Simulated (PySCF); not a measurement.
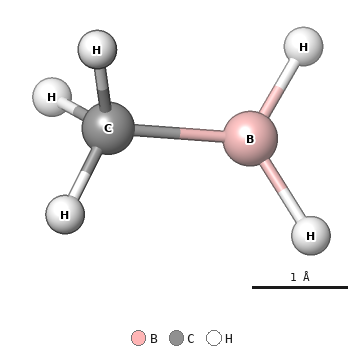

*The structure as given in the input (ball-and-stick view, seen at a tilt).*

Bond lengths as drawn: B–C 1.56 Å, B–H 1.21 Å and C–H 1.10 to 1.11 Å.

# Excited-state calculation, with input and output: CH$_{5}$B

- system: CH$_{5}$B, SMILES BC
- method: TDDFT wB97X-D/def2-SVPD, vertical, gas phase, core orbitals frozen in the response (PySCF 2.14.0)

The geometry comes from this level: PBE0-D3(BJ)/def2-SVP.

Input
```
{"job": {"kind": "uv", "xc": "wB97X-D", "basis": "def2-SVPD", "ip": true}, "charge": 0, "multiplicity": 1}
B      0.991585     0.099161    -0.076893
C     -0.553064    -0.081286    -0.021539
H      1.754640    -0.826672    -0.240876
H      1.467528     1.207736     0.044947
H     -0.935194     0.341643     0.925781
H     -0.925673    -1.108300    -0.133378
H     -1.011660     0.554701    -0.801750
```

The first line tells a small driver script what to run in PySCF; the rest is the geometry in Å.

Launched with:
```bash
OMP_NUM_THREADS=1 python <driver script> task.json out
```

The program's output
```
coarse grid: 5272 points
cycle   1  E = -65.8515124058  dE = -1.290e-01  |g| = 1.989e-01  |ddm| = 2.524e+00
cycle   2  E = -65.8596173690  dE = -8.105e-03  |g| = 1.243e-01  |ddm| = 3.942e-01
cycle   3  E = -65.8635096754  dE = -3.892e-03  |g| = 1.699e-02  |ddm| = 1.655e-01
cycle   4  E = -65.8636240175  dE = -1.143e-04  |g| = 1.805e-03  |ddm| = 4.557e-02
cycle   5  E = -65.8636261064  dE = -2.089e-06  |g| = 3.556e-04  |ddm| = 6.964e-03
final grid: 49280 points
cycle   6  E = -65.8738599834  dE = -3.400e-05  |g| = 1.949e-03  |ddm| = 5.729e-02
cycle   7  E = -65.8738611164  dE = -1.133e-06  |g| = 1.152e-03  |ddm| = 7.598e-03
cycle   8  E = -65.8738614491  dE = -3.328e-07  |g| = 2.514e-04  |ddm| = 1.761e-03
cycle   9  E = -65.8738614797  dE = -3.060e-08  |g| = 3.935e-05  |ddm| = 8.244e-04
cycle  10  E = -65.8738614812  dE = -1.413e-09  |g| = 1.514e-05  |ddm| = 1.038e-04
cycle  11  E = -65.8738614814  dE = -2.558e-10  |g| = 3.787e-06  |ddm| = 4.113e-05
```

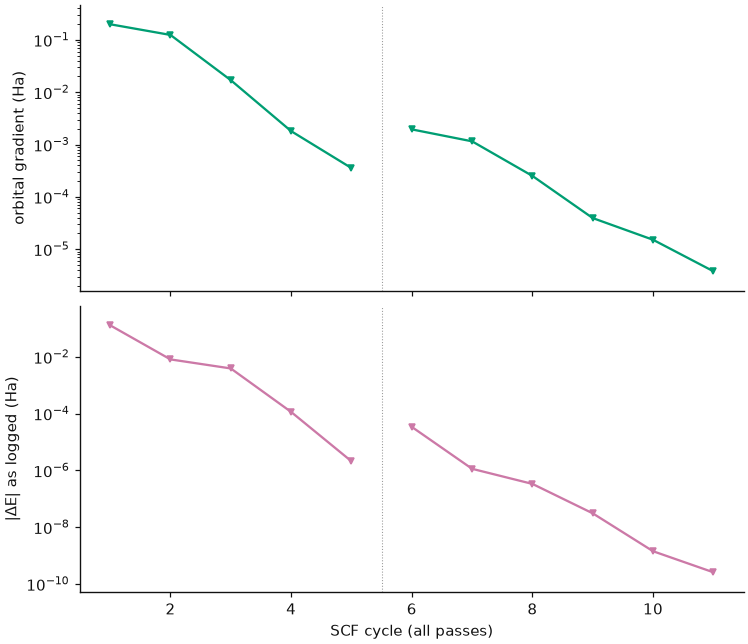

*Convergence of the self-consistent field: orbital gradient and size of the energy change against the SCF cycle. The dotted line marks the change from a coarse to the final integration grid.*

The first 5 cycles use a coarse grid, the final grid takes over at cycle 6, and the field converges after 11 cycles in all.

```
converged SCF energy = -65.8738614814

Static polarisability (au): isotropic 29.699, principal 25.560 29.813 33.723

Singlet excitations
state   eV       nm        f      main configurations
  1   5.8771    211.0   0.00014   H->L 0.98
  2   6.3569    195.0   0.00131   H-1->L 0.98
  3   8.7825    141.2   0.02738   H->L+1 0.96
  4   9.1314    135.8   0.00313   H-3->L 0.97
  5   9.1388    135.7   0.12260   H-2->L 0.97
  6   9.3856    132.1   0.01431   H-1->L+1 0.91
  7   9.7822    126.7   0.08975   H->L+2 0.91
  8  10.3275    120.1   0.28942   H-1->L+2 0.90
  9  10.7449    115.4   0.13723   H->L+3 0.95
 10  10.8421    114.4   0.07867   H-2->L+1 0.65, H-2->L+2 0.20, H-4->L 0.08

Triplet excitations (Tamm-Dancoff, eV): 5.2896 5.8143 8.3283 8.6639
Vertical ionisation energy (delta-SCF) = 11.7430 eV
```

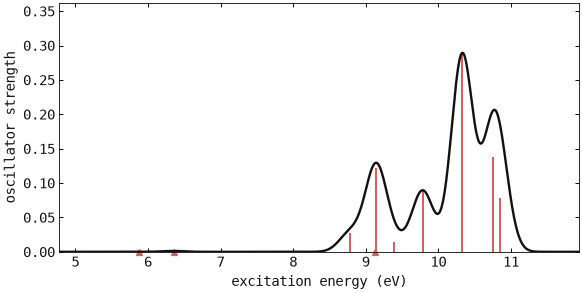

*Computed excitations as sticks (degenerate states added up, dark ones marked on the axis), with a Gaussian envelope of 0.35 eV full width at half maximum, scaled to the tallest.*

Of the 10 states the lowest lies at 5.88 eV (f = 0.000); the strongest line is at 10.33 eV, or 120 nm (f = 0.289).

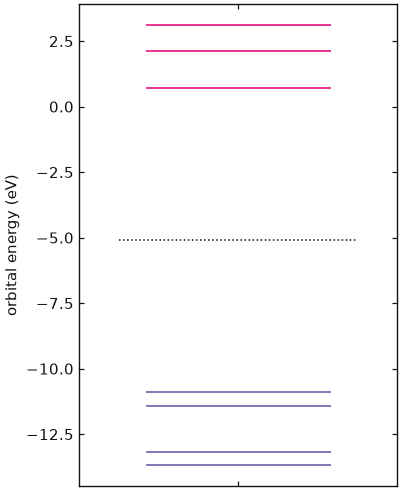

*Orbital energies near the frontier; the dotted line parts filled from empty levels, and levels within 0.02 eV of each other stand side by side.*

Highest filled −10.90 eV, lowest empty 0.72 eV, 11.62 eV apart.

Summary

| quantity | value |
| --- | --- |
| outcome | converged |
| total energy | −65.873861 hartree |
| HOMO | −10.90 eV |
| LUMO | 0.72 eV |
| dipole moment | 0.68 D |
| mean polarisability | 29.70 a.u. |
| vertical ionisation energy | 11.74 eV |
| lowest singlet excitation | 5.88 eV |
| hardware | 1 CPU thread, shared host |
| wall time | 7.5 s |
| peak memory | 0.37 GiB |

Hardware: one thread of Arm Neoverse V2. The machine was shared with other jobs.
